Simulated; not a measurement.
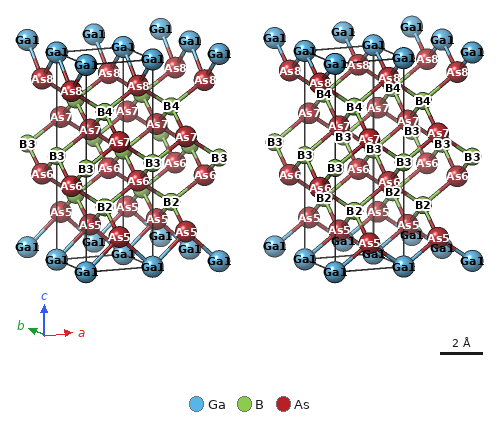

Two geometries of solid GaB$_{3}$As$_{4}$ (a generated structure, set up in P-4m2) (coarse preliminary run), drawn at one scale. One is the start of a relaxation, the other its converged end. A ball-and-stick model of the cell of the calculation, repeated 2 × 2 × 1 with one cell outlined, seen slightly off an axis.

Theory: DFT PBE, scalar-relativistic, plane waves, PAW. Settings: plane-wave cutoff 420 eV; k-point mesh 6 × 6 × 2; occupations gaussian; smearing width 0.1 eV; no spin polarisation; cell and atoms relaxed; force threshold 0.04 eV/Å; at most 70 steps.

Which geometry has the lower energy?

Answer. The left one is the relaxed one. The largest moves relative to the cell, 0.32 Å, are those of As5 and As8. As5 goes along +c. By element the largest moves are As 0.32 Å, B 0.20 Å. Ga stays in place. Cell: a = b 3.647 → 3.537 Å (−3.0 %), c 10.315 → 10.259 Å (−0.5 %). Volume −6.5 %. Some distances before and after: Ga1–As5 2.233 → 2.388 Å, B2–As5 2.233 → 2.117 Å, B2–As6 2.233 → 2.127 Å. Among the angles between lasting bonds that change: Ga1–As5–Ga1 109.5° → 95.5°, As5–Ga1–As5 109.5° → 95.5°, As5–Ga1–As8 109.5° → 116.9°. The space group stays P-4m2 (No. 115). The energy falls by 190 meV per atom in 4 accepted moves (5 points after the start). The largest force component goes from 4.2 to 0.0025 eV/Å. The pressure goes from −2.84 to −0.01 GPa. The SCF was repeated once at an unchanged geometry on a basis and grid sized afresh for the cell, which shifted the energy by 0.4 meV per atom at most.

Cost: a run of the PBE cell relaxation behind this (8 atoms in its input) needed 86 s of wall time on one thread of Arm Neoverse V1, with a peak memory of 0.41 GiB. Launch command: `dft run input.yaml --threads 1 --pin off --max-ram 2560MiB --backend cpu --events-out ev --progress --plain --runs-dir out`. The host was shared with other jobs. The program was a development build.
